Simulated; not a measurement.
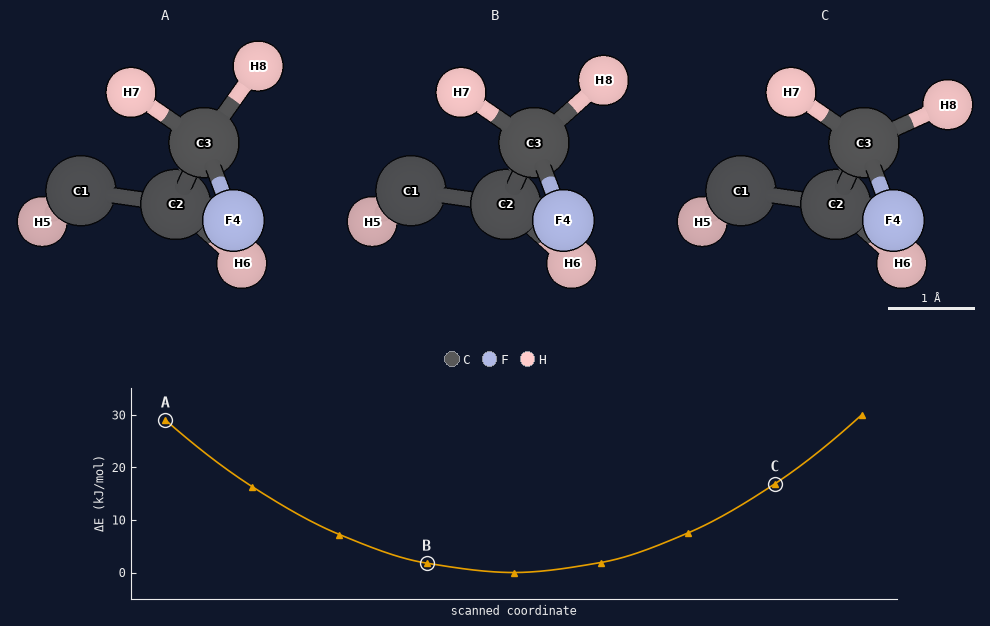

A scan of C$_{3}$H$_{4}$F (multiplicity 2) along one coordinate. Style: ball-and-stick. Shown onto the plane of the angle, with a slight tilt.

Level of theory: CCSD(T) (def2-TZVPP), on geometries moved rigidly from the minimum at PBE0-D4/def2-TZVP. Coupled cluster with a frozen core. Energies are counted from the PBE0-D4/def2-TZVP minimum geometry at the same level.

### What is being scanned?

The H8–C3–H7 angle is varied, with the rest of the molecule carried along rigidly. In the frames the angle is 91.4° (A), 104.9° (B), 122.9° (C). The lowest computed point lies at the angle 109.4° (0.0 kJ/mol). At the ends of the scan the energy is 29.1 kJ/mol (91.4°) and 30.1 kJ/mol (127.4°). The curvature at the lowest point is about 6.2 eV/rad².

Timing: 9 timed runs behind this (inputs of 8 atoms) needed 34 to 36 s of wall time each (median 35 s), on 4 threads (processor not recorded). The program was a development build.
